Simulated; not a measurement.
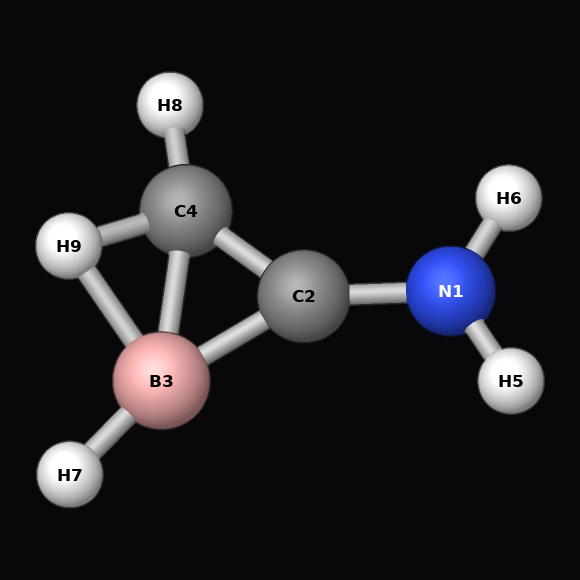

The questions are on Mulliken charges. Charge +1, singlet. Computed geometry: PBE0-D4/def2-TZVP optimisation. No frequency run is at hand to confirm it as a minimum. Method: RKS PBE0-D4/def2-TZVP.

Which atom carries the highest charge (most positive or least negative)?

H5 (0.31 e).

And the lowest?

N1 (−0.34 e).

Give the Mulliken charges atom by atom.

```json
{"atom": "N1", "value (e)": "−0.34"}
{"atom": "C2", "value (e)": "0.19"}
{"atom": "B3", "value (e)": "−0.01"}
{"atom": "C4", "value (e)": "−0.17"}
{"atom": "H5", "value (e)": "0.31"}
{"atom": "H6", "value (e)": "0.30"}
{"atom": "H7", "value (e)": "0.18"}
{"atom": "H8", "value (e)": "0.26"}
{"atom": "H9", "value (e)": "0.29"}
```

Mulliken values depend strongly on the basis set and can even reverse the polarity of a bond.

Cost: the PBE0-D4/def2-TZVP run behind this (9 atoms in its input) took 28 s of wall time on 2 threads of Arm Neoverse V2. The command was `dft run in.yaml --threads 2 --pin off --events-out ev --progress --plain --max-ram 4352MiB`. The host was shared, and the program was a development build.
